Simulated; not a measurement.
**Two runs on CH$_{3}$CuS**

System: CH$_{3}$CuS, SMILES C[S][Cu].
Method of run A: RKS PBE0-D4/def2-TZVPP.

The geometry comes from this level: PBE0-D4/def2-TZVP. Text and figures count atoms from 1; the logs count them from 0 in places.

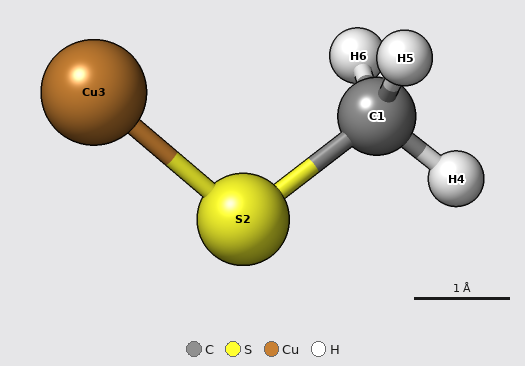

Fig. 1: The structure as given in the input (ball-and-stick view, seen at a tilt; atoms are numbered from 1 in the order of the input). Sticks mark near contacts. Bond lengths as drawn: Cu–S 2.12 Å, C–H 1.09 Å and C–S 1.82 Å.

**Input, run A**
```yaml
crystal:
  periodic: [false, false, false]
  atoms:
    - {symbol: C, position_ang: [-0.361006, 0.349393, -0.319360]}
    - {symbol: S, position_ang: [0.131691, -1.355422, 0.081380]}
    - {symbol: Cu, position_ang: [1.727000, -1.126672, 1.456814]}
    - {symbol: H, position_ang: [-1.184077, 0.271414, -1.032478]}
    - {symbol: H, position_ang: [0.446792, 0.908780, -0.789865]}
    - {symbol: H, position_ang: [-0.718300, 0.888506, 0.557310]}
basis:
  gaussian: {orbitals: def2-TZVPP}
hamiltonian: {xc: pbe0, dispersion: d4}
output: {orbitals: {seedname: orbitals}}
```

Hardware: 2 CPU threads, shared host.

**Output (run A)**
```
Functional definition: PBE0
  parameter a = 0.25
  parameter kappa = 0.804
  parameter beta = 0.06672455060314922
  exchange = (1 - a)*pbe_x(kappa = kappa, mu = beta*pi^2/3) + a*exact_x
  correlation = pbe_c(beta = beta)
1275 factors; their error is unknown
mean field evaluation 1: about -56544.8516 eV, gradient 7.0e1 eV
mean field evaluation 2: about -56489.5779 eV, gradient 2.7e2 eV
mean field evaluation 4: about -56551.2955 eV, gradient 1.1e1 eV
mean field evaluation 8: about -56551.5148 eV, gradient 5.1e-2 eV
mean field evaluation 16: about -56551.5560 eV, gradient 4.2e-5 eV
mean field -56551.55601991 eV, -2078.2313517103 hartree, gradient 4.2e-5 eV, S^2 0.000000; 0 other end points of the search recorded, 0 dependent functions left out
reference -56551.55605171 eV, -2078.2313528790 hartree; 27, 27 occupied and 152, 152 virtual orbitals, 1275 factors
Total energy: -56551.65560328 eV, -2078.2350113317 hartree
```

For run B the input was changed thus:
```diff
-  gaussian: {orbitals: def2-TZVPP}
+  gaussian: {orbitals: "def2-QZVPP.json"}
```

What does this change do to the results?

The total energy of run B is 36.2 kcal/mol lower, which measures the change of settings and not a stability. The HOMO goes from −5.81 to −5.86 eV. The basis functions go from 179 to 317.

**Output (run B)**
```
Functional definition: PBE0
  parameter a = 0.25
  parameter kappa = 0.804
  parameter beta = 0.06672455060314922
  exchange = (1 - a)*pbe_x(kappa = kappa, mu = beta*pi^2/3) + a*exact_x
  correlation = pbe_c(beta = beta)
1387 factors; their error is unknown
mean field evaluation 1: about -56545.7618 eV, gradient 7.0e1 eV
mean field evaluation 2: about -56489.6236 eV, gradient 2.7e2 eV
mean field evaluation 4: about -56552.6809 eV, gradient 1.3e1 eV
mean field evaluation 8: about -56552.9301 eV, gradient 6.5e-2 eV
mean field evaluation 16: about -56553.1244 eV, gradient 6.9e-5 eV
mean field -56553.12435145 eV, -2078.2889868313 hartree, gradient 6.9e-5 eV, S^2 0.000000; 0 other end points of the search recorded, 0 dependent functions left out
reference -56553.12438978 eV, -2078.2889882399 hartree; 27, 27 occupied and 290, 290 virtual orbitals, 1387 factors
Total energy: -56553.22394135 eV, -2078.2926466926 hartree
```

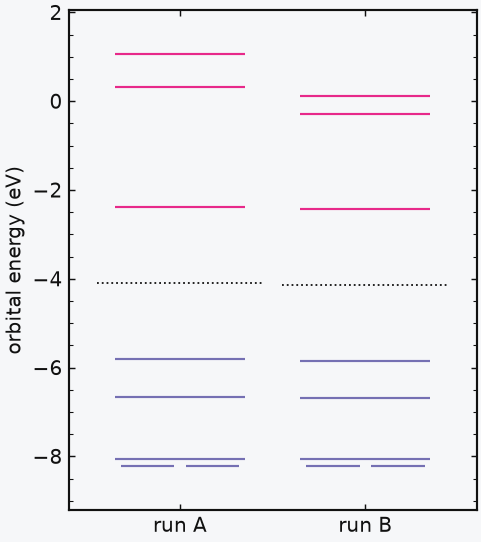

Fig. 2: The five highest filled and three lowest empty orbital energies of the two runs; the dotted lines part filled from empty levels. The HOMO–LUMO gap is 3.42 eV in run A and 3.44 eV in run B.

**The two runs side by side**

| quantity | run A | run B |
| --- | --- | --- |
| outcome | converged | converged |
| total energy (hartree) | −2078.235011 | −2078.292647 |
| HOMO (eV) | −5.81 | −5.86 |
| LUMO (eV) | −2.38 | −2.42 |
| basis functions | 179 | 317 |
| wall time (shared host) | 2.5 s | 6 s |
